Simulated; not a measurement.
CH7BSi (BH2(CH2SiH3))

| atom | x (Å) | y (Å) | z (Å) |
| --- | --- | --- | --- |
| B | 0.7139 | 1.1897 | -0.6515 |
| H | 1.9036 | 1.2026 | -0.5076 |
| H | 0.1160 | 2.2269 | -0.5969 |
| C | -0.0378 | -0.1363 | -0.8136 |
| Si | -0.4689 | -0.7379 | 0.9324 |
| H | -1.0059 | -0.0586 | -1.3184 |
| H | 0.5535 | -0.9521 | -1.2410 |
| H | 0.7609 | -0.9554 | 1.7374 |
| H | -1.3322 | 0.2465 | 1.6350 |
| H | -1.2031 | -2.0255 | 0.8242 |

Geometry: PBE0-D4/def2-TZVP.

Computed with an electronic-structure code, RKS PBE0-D4/def2-TZVP.

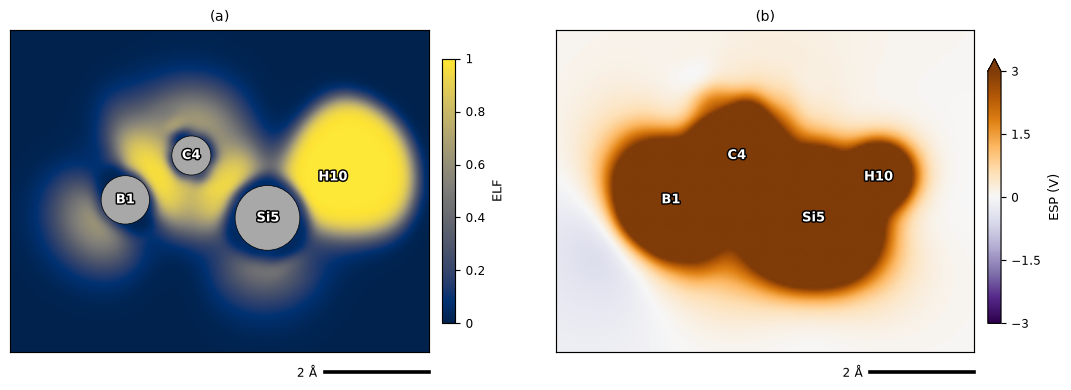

Figure 1. (a) electron localisation function; (b) molecular electrostatic potential on the plane of atoms B1, C4 and Si5. Grey discs cover the atomic cores in the ELF map.

### Describe what can be read from this map.

- The section cuts through B, C, Si and H sites.
- C–B (1.53 Å): the ELF peaks at about 0.95 between the atoms: a covalent bond.
- C–Si (1.90 Å): the ELF peaks at about 0.95 between the atoms, as expected for localised, covalent bonding.
- Si–H (1.49 Å): the ELF climbs to about 1 towards the hydrogen, as it does in any bond to H.
- In this plane, outside the dense part of the molecule, the potential is most negative (−0.5 V) near H3, which lies off the plane.

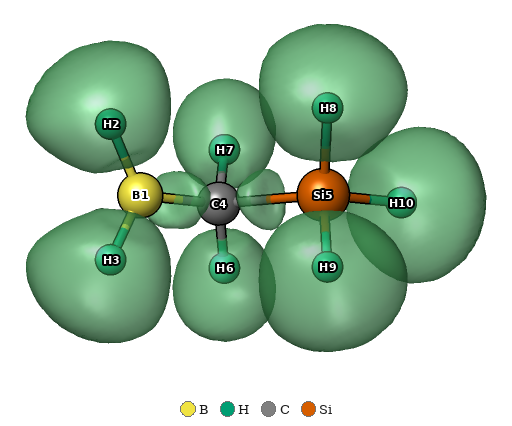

Figure 2. Isosurface of the electron localisation function at 0.85 (green), seen from one side. Only the valence region is drawn (cores and ρ < 0.01 e/Å³ removed).

### Describe the localisation domains.

The surface consists of one region between bonded B–C atoms (shared pairs), one region between bonded C–Si atoms (shared pairs) and seven regions around hydrogen nuclei.

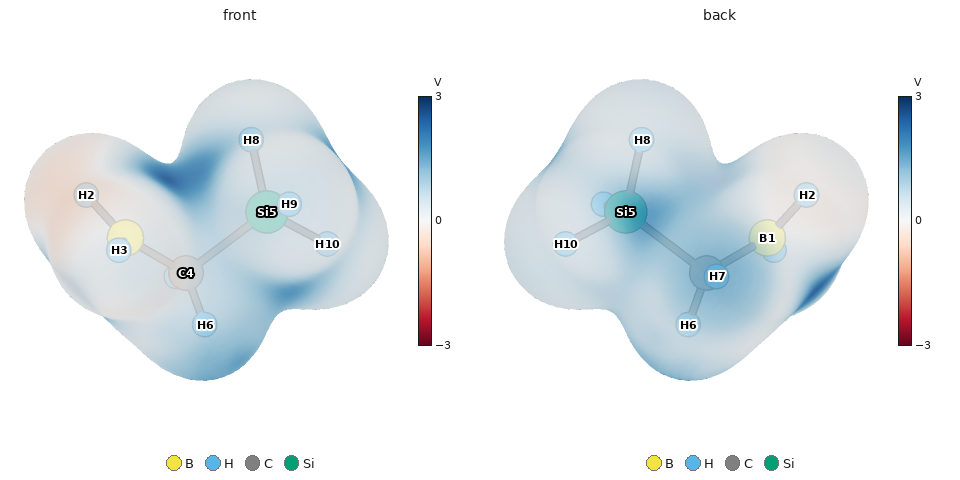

Figure 3. The electrostatic potential painted on the density surface at 0.004 e/bohr³, seen from the front and from behind; the colour scale runs from red (negative) to blue (positive).

### Describe the electrostatic potential map.

The most negative region (about −0.4 V, or −9 kcal/mol for a unit charge) lies over H2, the most positive (about +2.4 V, or +55 kcal/mol for a unit charge) over B1.

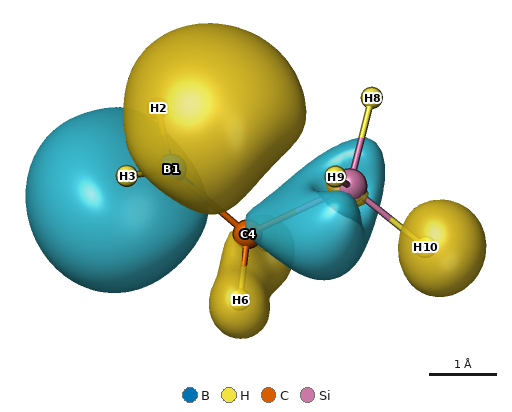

Figure 4. The LUMO at ±0.08 Å⁻³ᐟ² (yellow and cyan are the two phases), seen at a tilt.

### What is the character of this orbital?

By Hirshfeld shares it lies mainly on B1 (about 55 %), Si5 (about 15 %), C4 (about 10 %), H2 (about 5 %) and H3 (about 5 %). Its energy is −1.37 eV.

Timing: the PBE0-D4/def2-TZVP single point behind this (10 atoms in its input) took 0.7 s (wall time) on 4 threads of AMD EPYC 9B14. Command: `dft run in.yaml --threads 4 --pin off --events-out ev --progress --plain --max-ram 3916MiB`. The host was shared with other jobs. The program was a development build.
